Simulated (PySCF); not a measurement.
# C$_{5}$H$_{10}$O$_{2}$: NMR shielding calculation

C$_{5}$H$_{10}$O$_{2}$ (isopropyl acetate), SMILES CC(=O)OC(C)C, computed with GIAO PBE/pcSseg-1 NMR shielding, non-relativistic, gas phase (PySCF 2.14.0).

The geometry comes from this level: GFN2-xTB, MD frame at 1474.5 fs, 500 K. Figures and captions count atoms from 1; the log counts them from 0 in places.

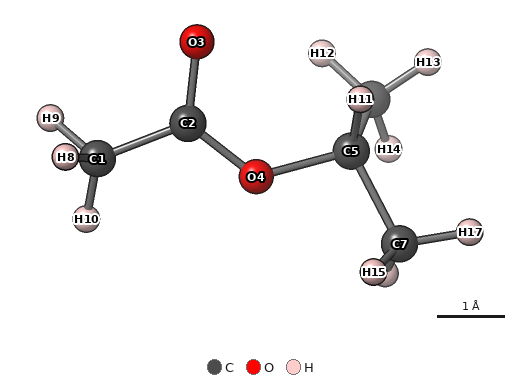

**Figure 1.** The structure as given in the input (ball-and-stick view, seen at a tilt; atoms are numbered from 1 in the order of the input). Bond lengths as drawn: C–C 1.46 to 1.58 Å, C–H 1.02 to 1.15 Å and C–O 1.25 to 1.50 Å.

Input
```
{"job": {"kind": "nmr", "xc": "PBE", "basis": "pcSseg-1", "pop": false}, "charge": 0, "multiplicity": 1}
C     -2.664019    -1.206846     4.177245
C     -1.871481    -1.121404     2.948133
O     -0.928824    -0.304962     2.916286
O     -2.205088    -1.839700     1.904840
C     -1.741752    -1.664382     0.492087
C     -2.122381    -0.318608    -0.202357
C     -2.326998    -2.959053    -0.193896
H     -2.071194    -1.690483     4.949224
H     -2.948821    -0.206826     4.652592
H     -3.697589    -1.533829     4.121448
H     -0.604301    -1.593935     0.659041
H     -2.108408     0.536655     0.428060
H     -1.436715    -0.126095    -0.933550
H     -3.020013    -0.529314    -0.683884
H     -2.038102    -3.769778     0.458363
H     -3.353576    -2.690535    -0.307059
H     -1.954009    -2.995433    -1.195282
```

The first line tells a small driver script what to run in PySCF; the rest is the geometry in Å.

Run on 1 CPU thread, shared host.

Run as:
```bash
OMP_NUM_THREADS=1 python <driver script> task.json out
```

The program's output
```
coarse grid: 13808 points
cycle   1  E = -346.1814143542  dE =  7.136e-01  |g| = 1.111e+00  |ddm| = 3.501e+00
cycle   2  E = -345.0018429596  dE =  1.180e+00  |g| = 2.539e+00  |ddm| = 3.270e+00
cycle   3  E = -346.3010166724  dE = -1.299e+00  |g| = 7.826e-01  |ddm| = 2.934e+00
cycle   4  E = -346.4237028895  dE = -1.227e-01  |g| = 1.762e-01  |ddm| = 6.137e-01
cycle   5  E = -346.4259451077  dE = -2.242e-03  |g| = 1.259e-01  |ddm| = 1.701e-01
cycle   6  E = -346.4291792549  dE = -3.234e-03  |g| = 1.492e-02  |ddm| = 8.380e-02
cycle   7  E = -346.4292263764  dE = -4.712e-05  |g| = 4.621e-03  |ddm| = 1.420e-02
cycle   8  E = -346.4292309973  dE = -4.621e-06  |g| = 1.396e-03  |ddm| = 4.755e-03
final grid: 132176 points
cycle   9  E = -346.5154507450  dE =  6.423e-06  |g| = 2.349e-02  |ddm| = 3.386e-02
cycle  10  E = -346.5150625855  dE =  3.882e-04  |g| = 5.027e-02  |ddm| = 4.708e-02
cycle  11  E = -346.5155403253  dE = -4.777e-04  |g| = 1.079e-02  |ddm| = 3.583e-02
cycle  12  E = -346.5155624248  dE = -2.210e-05  |g| = 1.922e-03  |ddm| = 7.394e-03
cycle  13  E = -346.5155630930  dE = -6.683e-07  |g| = 3.793e-04  |ddm| = 1.472e-03
cycle  14  E = -346.5155631249  dE = -3.184e-08  |g| = 1.165e-04  |ddm| = 4.129e-04
cycle  15  E = -346.5155631279  dE = -3.024e-09  |g| = 2.637e-05  |ddm| = 1.043e-04
cycle  16  E = -346.5155631281  dE = -1.539e-10  |g| = 7.509e-06  |ddm| = 2.683e-05
```

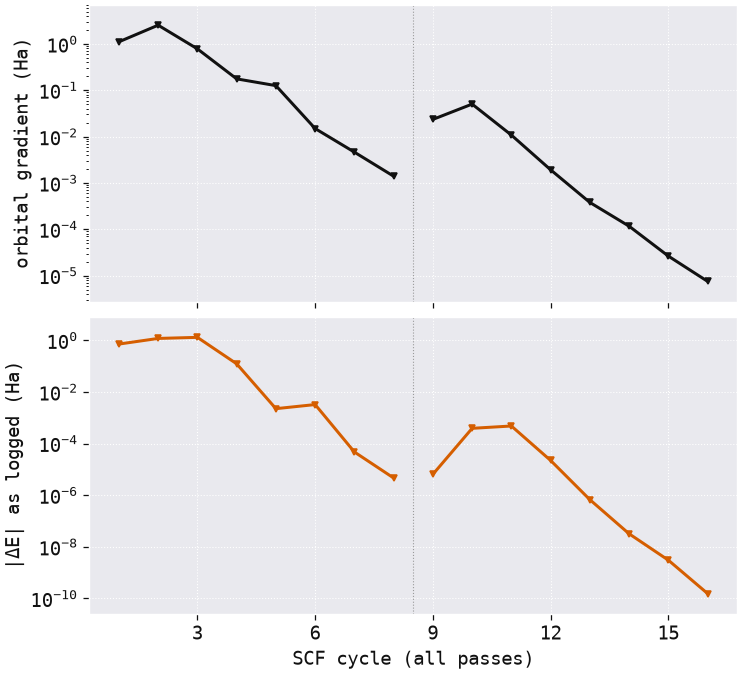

**Figure 2.** Convergence of the self-consistent field: orbital gradient and size of the energy change against the SCF cycle. The dotted line marks the change from a coarse to the final integration grid. The first 8 cycles use a coarse grid, the final grid takes over at cycle 9, and the field converges after 16 cycles in all.

```
converged SCF energy = -346.5155631281

GIAO shielding tensors (ppm)
atom      isotropic    diamagn.    paramagn.     s11        s22        s33       span
  0 C      164.571     239.311     -74.739    139.779    156.542    197.393     57.614
  1 C        4.816     254.684    -249.868    -97.828     47.711     64.564    162.391
  2 O     -167.756     412.244    -579.999   -479.408   -298.706    274.848    754.256
  3 O       67.096     397.699    -330.603    -75.971    118.013    159.246    235.217
  4 C       90.526     256.650    -166.124     40.105     90.531    140.941    100.836
  5 C      165.675     251.773     -86.098    144.894    154.983    197.149     52.255
  6 C      156.217     254.635     -98.418    138.389    146.291    183.972     45.583
  7 H       29.209      22.539       6.670     26.159     26.813     34.654      8.495
  8 H       28.004      25.014       2.991     24.282     26.650     33.081      8.799
  9 H       29.660      23.368       6.292     25.061     28.958     34.960      9.900
 10 H       24.800      37.192     -12.393     21.937     25.190     27.272      5.336
 11 H       30.126      35.051      -4.925     25.525     29.569     35.283      9.757
 12 H       32.207      37.854      -5.647     28.729     29.520     38.372      9.643
 13 H       32.010      34.240      -2.230     27.994     31.179     36.857      8.863
 14 H       29.681      30.202      -0.521     25.382     28.032     35.630     10.249
 15 H       30.429      30.727      -0.298     27.823     29.662     33.802      5.979
 16 H       30.790      32.750      -1.960     27.202     28.675     36.494      9.292
```

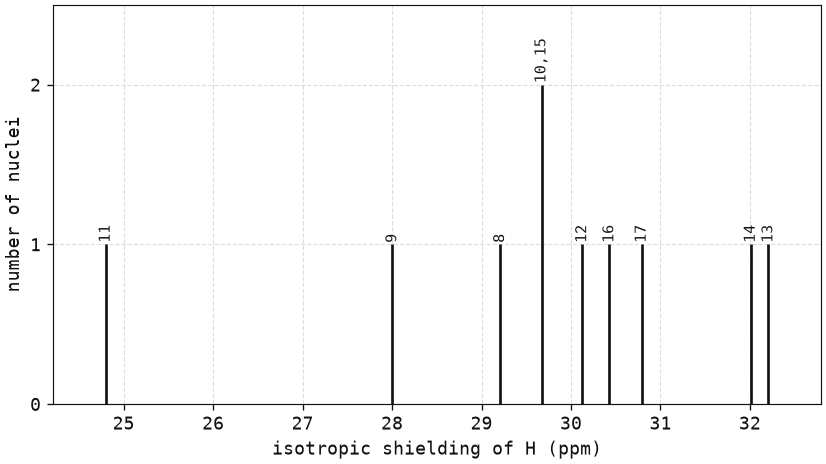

**Figure 3.** Isotropic shieldings of the hydrogen nuclei in this fixed geometry, labelled by atom number; shielding grows to the right, so chemical shift grows to the left. The least shielded is H11 (24.8 ppm), the most shielded H13 (32.2 ppm).

Key numbers

| quantity | value |
| --- | --- |
| outcome | converged |
| total energy | −346.515563 hartree |
| HOMO | −5.58 eV |
| LUMO | −0.87 eV |
| dipole moment | 2.45 D |
| isotropic shielding, C | 4.8 to 165.7 ppm |
| isotropic shielding, O | −167.8 to 67.1 ppm |
| isotropic shielding, H | 24.8 to 32.2 ppm |
| wall time | 34 s |
| peak memory | 0.67 GiB |

Hardware used: one thread of Arm Neoverse V1. The machine was shared with other jobs.
